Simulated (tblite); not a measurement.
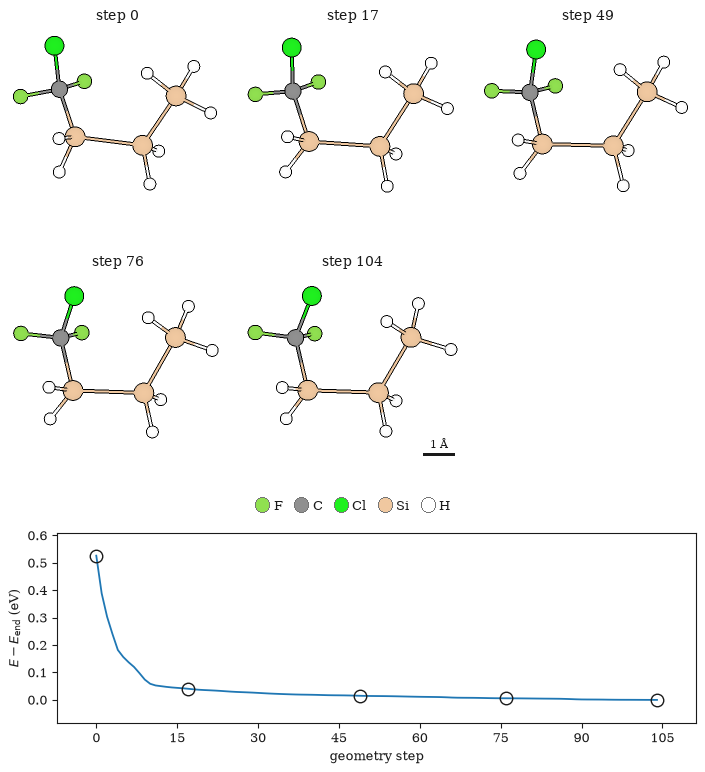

Frames of a relaxation of CH₇ClF₂Si₃, marked on the history of the run. A ball-and-stick model, seen at a tilt.

The calculation used tblite 0.8.0, GFN2-xTB geometry optimisation, gas phase. 

**Describe the path.**

Over 104 geometry steps the energy falls by 0.526 eV. The largest move after the best rigid fit is that of the Cl atom, 0.74 Å. Largest moves by element: Cl 0.74 Å, H 0.46 Å, F 0.40 Å, Si 0.27 Å, C 0.09 Å. Among the contacts that change: Si–Si 2.213 → 2.329 Å, C–Si 1.880 → 1.949 Å, C–F 1.383 → 1.348 Å, H–Si 1.479 → 1.464 Å. Bond angles that change, for instance: Si–Si–H 105.7° → 121.1°, C–Si–H 113.4° → 101.0°, Si–Si–H 108.3° → 118.5°. Among other motions, groups turn about C–Si by about 20°. From step 0 to 17: an H atom moves most (0.28 Å), energy −0.486 eV. From step 17 to 49: the Cl atom moves most (0.32 Å), energy −0.026 eV. From step 49 to 76: the Cl atom moves most (0.27 Å), energy −0.009 eV. From step 76 to 104: an H atom moves most (0.24 Å), energy −0.006 eV.

```
step  E − E(0), eV
   0        0.0000
   1       -0.1375
   2       -0.2226
   3       -0.2857
   4       -0.3441
   5       -0.3697
   6       -0.3890
   7       -0.4060
   8       -0.4285
   9       -0.4522
  10       -0.4675
  15       -0.4824
  20       -0.4903
  25       -0.4961
  30       -0.5007
  35       -0.5053
  40       -0.5076
  45       -0.5096
  50       -0.5118
  55       -0.5129
  59       -0.5146
  64       -0.5161
  69       -0.5186
  74       -0.5201
  79       -0.5208
  84       -0.5218
  89       -0.5241
  94       -0.5251
  99       -0.5259
 104       -0.5263
```

Cost: the GFN2-xTB geometry optimisation behind this (14 atoms in its input) took 1.5 s (wall time) on one thread of Arm Neoverse N1, with a peak memory of 0.18 GiB. The host was shared with other jobs.
